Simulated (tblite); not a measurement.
# C5H3F2O: geometry relaxation (part 1 of 4)

- system: C5H3F2O, multiplicity 2, SMILES [CH2]C(=O)C#CC(F)F
- method: GFN2-xTB geometry optimisation, gas phase (tblite 0.8.0)

It belongs to a series of runs on one base structure; here: H removed from sp3 C.

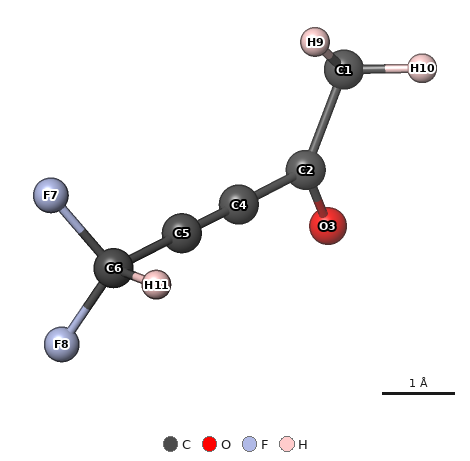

The input geometry (ball-and-stick view, seen at a tilt; atoms are numbered from 1 in the order of the input). Bond lengths as drawn: C–C 1.21 to 1.51 Å, C–F 1.37 Å, C–H 1.10 to 1.13 Å and C–O 1.24 Å.

**Input file**
```
{"job": {"kind": "relax", "xc": "GFN2-xTB", "basis": "xTB"}, "charge": 0, "multiplicity": 2}
C      2.483200     0.029300     0.917000
C      1.363000     0.959100     0.531300
O      1.441400     2.192700     0.630100
C      0.113800     0.420300     0.027700
C     -0.935900    -0.021500    -0.367700
C     -2.205600    -0.569100    -0.871300
F     -2.506700    -1.688500    -0.132900
F     -3.239600     0.317000    -0.735000
H      2.113300    -0.991600     0.607700
H      3.393400     0.216200     0.330400
H     -2.015000    -0.861200    -1.923400
```

The first line tells a small driver script what to run in tblite; the rest is the geometry in Å.

Machine: 1 CPU thread, shared host.

Command:
```bash
OMP_NUM_THREADS=1 python <driver script> task.json out
```

**Output**
```
step      E/eV     max force
  0    -695.75963    4.224
  1    -696.06446    2.636
  2    -696.31336    1.625
  3    -696.42883    1.916
  4    -696.44914    3.255
  5    -696.51056    0.694
  6    -696.52352    0.534
  7    -696.54711    0.339
  8    -696.55452    0.290
  9    -696.56367    0.242
 10    -696.56911    0.183
 11    -696.57220    0.162
 12    -696.57468    0.197
 13    -696.57890    0.262
 14    -696.58415    0.264
 15    -696.58872    0.163
 16    -696.59141    0.160
 17    -696.59396    0.150
 18    -696.59730    0.214
 19    -696.60094    0.194
 20    -696.60454    0.164
 21    -696.60758    0.179
 22    -696.61071    0.155
 23    -696.61353    0.157
 24    -696.61552    0.108
 25    -696.61666    0.096
 26    -696.61804    0.105
 27    -696.61919    0.110
 28    -696.62012    0.099
 29    -696.62073    0.081
 30    -696.62120    0.066
 31    -696.62168    0.060
 32    -696.62231    0.061
 33    -696.62295    0.087
 34    -696.62355    0.069
 35    -696.62409    0.079
 36    -696.62467    0.074
 37    -696.62551    0.076
 38    -696.62671    0.114
 39    -696.62773    0.084
 40    -696.62816    0.049
 41    -696.62834    0.037
 42    -696.62845    0.033
 43    -696.62854    0.030
 44    -696.62862    0.029
 45    -696.62868    0.021
 46    -696.62873    0.015
 47    -696.62876    0.013
 48    -696.62878    0.013
 49    -696.62881    0.022
 50    -696.62886    0.022
 51    -696.62895    0.032
 52    -696.62910    0.046
 53    -696.62930    0.050
 54    -696.62949    0.039
 55    -696.62963    0.034
 56    -696.62975    0.033
 57    -696.62993    0.039
 58    -696.63023    0.054
 59    -696.63070    0.079
 60    -696.63127    0.086
 61    -696.63206    0.086
 62    -696.63296    0.104
 63    -696.63358    0.060
 64    -696.63348    0.178
 65    -696.63431    0.043
 66    -696.63459    0.032
 67    -696.63518    0.070
 68    -696.63542    0.048
 69    -696.63579    0.051
 70    -696.63607    0.043
 71    -696.63578    0.107
 72    -696.63630    0.033
 73    -696.63644    0.045
 74    -696.63666    0.057
 75    -696.63688    0.062
 76    -696.63724    0.028
 77    -696.63733    0.031
 78    -696.63742    0.033
 79    -696.63758    0.041
 80    -696.63781    0.038
 81    -696.63821    0.046
 82    -696.63794    0.137
 83    -696.63852    0.050
 84    -696.63866    0.036
 85    -696.63881    0.032
 86    -696.63865    0.132
 87    -696.63925    0.030
 88    -696.63941    0.037
 89    -696.63957    0.084
 90    -696.63987    0.042
 91    -696.64004    0.041
 92    -696.64073    0.054
 93    -696.64099    0.051
 94    -696.64133    0.050
 95    -696.64159    0.046
 96    -696.64185    0.045
 97    -696.64204    0.041
 98    -696.64215    0.030
 99    -696.64219    0.015
100    -696.64220    0.010
101    -696.64220    0.006
```

**Trajectory as extended XYZ (Å, eV, eV/Å), 72 of the 102 frames kept, from step=0 to step=101**
```
11
Properties=species:S:1:pos:R:3:forces:R:3 step=0 energy=-695.75963
C     2.4832    0.0293    0.9170   -2.3590  -0.7910  -3.4130
C     1.3630    0.9591    0.5313    1.1600   1.8150   1.1210
O     1.4414    2.1927    0.6301   -0.0170  -1.4860  -0.2660
C     0.1138    0.4203    0.0277    0.3450  -0.6470   0.3090
C    -0.9359   -0.0215   -0.3677   -0.0560   0.2180   0.0010
C    -2.2056   -0.5691   -0.8713    0.5240   0.1330   0.7400
F    -2.5067   -1.6885   -0.1329   -0.1460   0.5130  -0.5190
F    -3.2396    0.3170   -0.7350    0.6230  -0.7250  -0.2760
H     2.1133   -0.9916    0.6077    0.6290   0.5690   1.1160
H     3.3934    0.2162    0.3304   -0.0780   0.3600   1.0920
H    -2.0150   -0.8612   -1.9234   -0.6270   0.0420   0.0940
11
Properties=species:S:1:pos:R:3:forces:R:3 step=1 energy=-696.06446
C     2.4496    0.0180    0.8683   -1.1410   0.1390  -2.3720
C     1.3796    0.9850    0.5474    0.0770  -1.5620   0.2330
O     1.4412    2.1715    0.6263    0.3210   1.8420   0.1330
C     0.1187    0.4111    0.0321    0.2120  -0.6000   0.2970
C    -0.9367   -0.0184   -0.3677    0.4560   0.3830   0.2280
C    -2.1981   -0.5672   -0.8607    0.4550  -0.0010   0.1350
F    -2.5088   -1.6811   -0.1403   -0.1620   0.2020  -0.2500
F    -3.2307    0.3066   -0.7390    0.3380  -0.4060  -0.1760
H     2.1223   -0.9835    0.6236    0.1070  -0.3530   0.6590
H     3.3922    0.2213    0.3460   -0.1350   0.2810   0.9110
H    -2.0239   -0.8606   -1.9221   -0.5270   0.0760   0.2030
11
Properties=species:S:1:pos:R:3:forces:R:3 step=3 energy=-696.42883
C     2.3834    0.0207    0.7159    0.5150  -0.4480  -0.4500
C     1.3847    0.9834    0.5665   -0.8510   0.4650  -0.6150
O     1.4545    2.1971    0.6276    0.1750   0.3270   0.1850
C     0.1481    0.3824    0.0592   -1.3990  -0.5660  -0.1360
C    -0.9287   -0.0032   -0.3613    1.6710   0.6210   0.7020
C    -2.1686   -0.5654   -0.8496   -0.0380  -0.1130  -0.3080
F    -2.5180   -1.6689   -0.1556    0.0020  -0.2610   0.1610
F    -3.2093    0.2821   -0.7500   -0.0940   0.2310   0.0070
H     2.1301   -1.0095    0.6678   -0.2300  -0.5710   0.1790
H     3.3848    0.2403    0.4048    0.3310   0.3120   0.3350
H    -2.0558   -0.8563   -1.9113   -0.0830   0.0000  -0.0610
11
Properties=species:S:1:pos:R:3:forces:R:3 step=4 energy=-696.44914
C     2.3720    0.0208    0.6363   -0.1910  -1.0530   0.2080
C     1.3622    1.0025    0.5593   -0.0300  -0.5570  -0.6610
O     1.4647    2.2070    0.6322    0.0110   0.5980   0.2020
C     0.1455    0.3620    0.0748    1.9560   1.0750   1.2290
C    -0.8999    0.0130   -0.3471   -2.8420  -1.1370  -1.1070
C    -2.1540   -0.5668   -0.8539    0.0520   0.0920   0.2640
F    -2.5225   -1.6703   -0.1581    0.2200  -0.0900   0.0980
F    -3.2023    0.2768   -0.7546    0.0530   0.2860   0.0660
H     2.1255   -1.0439    0.6911    0.0040   0.5650  -0.0450
H     3.3866    0.2555    0.4405    0.6090   0.3010   0.0700
H    -2.0725   -0.8540   -1.9066    0.1580  -0.0790  -0.3250
11
Properties=species:S:1:pos:R:3:forces:R:3 step=6 energy=-696.52352
C     2.3768    0.0067    0.6516    0.1280   0.0160  -0.1280
C     1.3654    0.9972    0.5444    0.1320  -0.0070  -0.2990
O     1.4644    2.2110    0.6361    0.0630  -0.1290   0.0710
C     0.1419    0.3728    0.0829   -0.5130   0.1000   0.1100
C    -0.9183    0.0028   -0.3540    0.0970  -0.0330   0.0700
C    -2.1595   -0.5673   -0.8523   -0.1500  -0.0720  -0.0600
F    -2.5172   -1.6740   -0.1544    0.0970  -0.0580   0.0430
F    -3.2033    0.2854   -0.7523    0.0480   0.1320   0.0380
H     2.1234   -1.0362    0.6872   -0.0750  -0.0470   0.0140
H     3.3987    0.2601    0.4385    0.1410   0.1180   0.2130
H    -2.0668   -0.8559   -1.9138    0.0320  -0.0200  -0.0710
11
Properties=species:S:1:pos:R:3:forces:R:3 step=7 energy=-696.54711
C     2.3815    0.0016    0.6358    0.2080   0.1090  -0.1970
C     1.3715    0.9958    0.5189   -0.1430   0.0040  -0.0170
O     1.4694    2.2097    0.6433    0.1220  -0.3090  -0.0650
C     0.1196    0.3820    0.0995   -0.1560   0.1620   0.0440
C    -0.9262   -0.0044   -0.3546    0.1570   0.0270   0.0660
C    -2.1661   -0.5710   -0.8540   -0.0580  -0.0500  -0.1260
F    -2.5100   -1.6790   -0.1508   -0.0280  -0.0100  -0.0260
F    -3.1994    0.2957   -0.7501    0.0200  -0.0220   0.0200
H     2.1171   -1.0426    0.6908    0.0400   0.1210  -0.0300
H     3.4135    0.2723    0.4563   -0.1120  -0.0370   0.2370
H    -2.0656   -0.8576   -1.9211   -0.0510   0.0070   0.0940
11
Properties=species:S:1:pos:R:3:forces:R:3 step=9 energy=-696.56367
C     2.3873    0.0000    0.5977    0.0040   0.0240  -0.0330
C     1.3689    0.9908    0.4973   -0.1120  -0.1230   0.0950
O     1.4832    2.1990    0.6462    0.1600  -0.0550  -0.0870
C     0.0976    0.3972    0.1203    0.0540   0.1160  -0.0040
C    -0.9291   -0.0100   -0.3534   -0.0420  -0.0370  -0.0420
C    -2.1696   -0.5752   -0.8584    0.0570   0.0280   0.0340
F    -2.5067   -1.6831   -0.1508   -0.0930   0.0070  -0.0610
F    -3.1938    0.3013   -0.7481   -0.0420  -0.0770   0.0110
H     2.1157   -1.0418    0.6956    0.1260   0.1780  -0.1060
H     3.4224    0.2836    0.4907   -0.0560  -0.0460   0.1550
H    -2.0705   -0.8590   -1.9231   -0.0550  -0.0160   0.0370
11
Properties=species:S:1:pos:R:3:forces:R:3 step=10 energy=-696.56911
C     2.3891    0.0005    0.5804   -0.0580   0.0020   0.0480
C     1.3654    0.9861    0.4918   -0.0210  -0.0700   0.0670
O     1.4927    2.1925    0.6450    0.1500   0.0600  -0.0630
C     0.0890    0.4055    0.1278    0.0410   0.0430  -0.0240
C    -0.9296   -0.0125   -0.3533   -0.0650  -0.0370  -0.0450
C    -2.1695   -0.5762   -0.8592    0.0330   0.0250   0.0600
F    -2.5079   -1.6844   -0.1526   -0.0930  -0.0010  -0.0500
F    -3.1924    0.3012   -0.7471   -0.0630  -0.0630   0.0130
H     2.1185   -1.0370    0.6952    0.1170   0.0700  -0.1220
H     3.4241    0.2869    0.5087   -0.0050  -0.0070   0.1200
H    -2.0741   -0.8599   -1.9228   -0.0360  -0.0210  -0.0030
11
Properties=species:S:1:pos:R:3:forces:R:3 step=11 energy=-696.57220
C     2.3896    0.0015    0.5705   -0.0530   0.0010   0.0920
C     1.3631    0.9825    0.4899    0.0420   0.0220   0.0210
O     1.5018    2.1884    0.6427    0.1190   0.1010  -0.0430
C     0.0833    0.4115    0.1317    0.0190  -0.0080  -0.0320
C    -0.9301   -0.0144   -0.3536   -0.0440  -0.0190  -0.0210
C    -2.1692   -0.5766   -0.8589   -0.0200   0.0000   0.0330
F    -2.5105   -1.6852   -0.1547   -0.0800  -0.0140  -0.0290
F    -3.1928    0.2998   -0.7462   -0.0680  -0.0390   0.0160
H     2.1227   -1.0326    0.6923    0.0860  -0.0580  -0.1210
H     3.4246    0.2886    0.5227    0.0180   0.0290   0.1000
H    -2.0771   -0.8608   -1.9223   -0.0200  -0.0150  -0.0170
11
Properties=species:S:1:pos:R:3:forces:R:3 step=13 energy=-696.57890
C     2.3896    0.0043    0.5664    0.0150  -0.0120   0.1110
C     1.3619    0.9802    0.4894    0.0960   0.1700  -0.0710
O     1.5258    2.1860    0.6342    0.0000   0.0640  -0.0220
C     0.0750    0.4220    0.1332    0.0120  -0.0400  -0.0370
C    -0.9321   -0.0181   -0.3548    0.0230   0.0350   0.0580
C    -2.1722   -0.5780   -0.8577   -0.0940  -0.0460  -0.0360
F    -2.5217   -1.6879   -0.1604   -0.0280  -0.0390   0.0160
F    -3.1996    0.2942   -0.7430   -0.0360   0.0090   0.0110
H     2.1368   -1.0292    0.6758    0.0000  -0.2420  -0.1000
H     3.4250    0.2924    0.5526    0.0160   0.0890   0.0830
H    -2.0832   -0.8633   -1.9218   -0.0040   0.0120  -0.0130
11
Properties=species:S:1:pos:R:3:forces:R:3 step=14 energy=-696.58415
C     2.3899    0.0059    0.5733    0.0310  -0.0450   0.0850
C     1.3637    0.9824    0.4892    0.0970   0.1720  -0.1050
O     1.5442    2.1880    0.6262   -0.0940   0.0040  -0.0250
C     0.0715    0.4286    0.1309    0.0310  -0.0280  -0.0450
C    -0.9341   -0.0203   -0.3549    0.0440   0.0620   0.1020
C    -2.1772   -0.5797   -0.8569   -0.0820  -0.0500  -0.0470
F    -2.5321   -1.6908   -0.1645    0.0170  -0.0420   0.0350
F    -3.2073    0.2894   -0.7401    0.0050   0.0290  -0.0010
H     2.1489   -1.0323    0.6578   -0.0450  -0.2450  -0.0860
H     3.4252    0.2965    0.5749    0.0030   0.1100   0.0850
H    -2.0872   -0.8650   -1.9219   -0.0060   0.0340   0.0030
11
Properties=species:S:1:pos:R:3:forces:R:3 step=16 energy=-696.59141
C     2.3907    0.0039    0.5927    0.0220  -0.0490  -0.0130
C     1.3708    0.9902    0.4852    0.0150  -0.0550  -0.0700
O     1.5635    2.1944    0.6134   -0.1420  -0.0560  -0.0480
C     0.0719    0.4358    0.1231    0.0720   0.0100  -0.0680
C    -0.9375   -0.0209   -0.3510   -0.0070   0.0410   0.0880
C    -2.1862   -0.5833   -0.8559    0.0380   0.0060   0.0250
F    -2.5456   -1.6967   -0.1685    0.0690  -0.0080   0.0240
F    -3.2184    0.2840   -0.7364    0.0600   0.0230  -0.0150
H     2.1638   -1.0460    0.6267   -0.0540  -0.0190  -0.0600
H     3.4251    0.3067    0.6069   -0.0610   0.0560   0.1050
H    -2.0925   -0.8656   -1.9222   -0.0110   0.0500   0.0320
11
Properties=species:S:1:pos:R:3:forces:R:3 step=17 energy=-696.59396
C     2.3911    0.0009    0.5953    0.0340  -0.0010  -0.0350
C     1.3736    0.9915    0.4803   -0.0290  -0.1440  -0.0310
O     1.5648    2.1953    0.6090   -0.1040  -0.0510  -0.0530
C     0.0732    0.4380    0.1203    0.0760   0.0030  -0.0790
C    -0.9388   -0.0199   -0.3471   -0.0460   0.0080   0.0450
C    -2.1878   -0.5844   -0.8550    0.0770   0.0370   0.0600
F    -2.5470   -1.6989   -0.1687    0.0720   0.0130   0.0130
F    -3.2193    0.2838   -0.7358    0.0520   0.0140  -0.0080
H     2.1658   -1.0520    0.6170   -0.0350   0.0750  -0.0540
H     3.4244    0.3126    0.6205   -0.1000   0.0020   0.1040
H    -2.0946   -0.8643   -1.9218    0.0020   0.0440   0.0380
11
Properties=species:S:1:pos:R:3:forces:R:3 step=18 energy=-696.59730
C     2.3929   -0.0027    0.5973   -0.0470   0.0360  -0.0590
C     1.3768    0.9905    0.4731   -0.0670  -0.2030   0.0120
O     1.5638    2.1944    0.6024   -0.0390  -0.0220  -0.0490
C     0.0756    0.4406    0.1149    0.0790  -0.0320  -0.0800
C    -0.9408   -0.0182   -0.3408   -0.0900  -0.0360  -0.0210
C    -2.1885   -0.5851   -0.8527    0.0950   0.0640   0.0810
F    -2.5468   -1.7014   -0.1685    0.0660   0.0340   0.0040
F    -3.2191    0.2839   -0.7353    0.0270   0.0080   0.0110
H     2.1673   -1.0579    0.6038   -0.0030   0.1560  -0.0440
H     3.4211    0.3200    0.6400   -0.0520  -0.0390   0.1030
H    -2.0970   -0.8616   -1.9205    0.0300   0.0330   0.0430
11
Properties=species:S:1:pos:R:3:forces:R:3 step=20 energy=-696.60454
C     2.3956   -0.0075    0.5950   -0.1360   0.0370  -0.0420
C     1.3801    0.9808    0.4570   -0.0700  -0.0660   0.0200
O     1.5636    2.1868    0.5821    0.0490   0.0390  -0.0120
C     0.0814    0.4450    0.0973    0.0060  -0.1520  -0.0600
C    -0.9468   -0.0156   -0.3260   -0.0620  -0.0650  -0.1100
C    -2.1868   -0.5842   -0.8443   -0.0100   0.0520   0.0310
F    -2.5442   -1.7056   -0.1685    0.0450   0.0410   0.0240
F    -3.2181    0.2839   -0.7322   -0.0440   0.0260   0.0670
H     2.1734   -1.0629    0.5682    0.0420   0.1570  -0.0250
H     3.4092    0.3355    0.6993    0.0790  -0.0800   0.0850
H    -2.1019   -0.8535   -1.9138    0.1020   0.0100   0.0220
11
Properties=species:S:1:pos:R:3:forces:R:3 step=21 energy=-696.60758
C     2.3948   -0.0077    0.5910    0.0230   0.0560   0.0220
C     1.3795    0.9755    0.4499   -0.0290   0.0820  -0.0140
O     1.5694    2.1826    0.5708    0.0150   0.0260   0.0050
C     0.0823    0.4455    0.0882   -0.0250  -0.1720  -0.0430
C    -0.9505   -0.0162   -0.3216   -0.0020  -0.0360  -0.1060
C    -2.1872   -0.5831   -0.8400   -0.0890   0.0170  -0.0160
F    -2.5443   -1.7071   -0.1691    0.0350   0.0270   0.0450
F    -3.2198    0.2832   -0.7286   -0.0610   0.0380   0.0820
H     2.1798   -1.0616    0.5482    0.0320   0.0730  -0.0240
H     3.4046    0.3414    0.7350   -0.0130  -0.1160   0.0490
H    -2.1032   -0.8500   -1.9098    0.1150   0.0060   0.0000
```

Timing: the GFN2-xTB geometry optimisation behind this (11 atoms in its input) took 0.48 s (wall time) on one thread of Arm Neoverse V1, with a peak memory of 0.17 GiB. The machine was shared with other jobs.
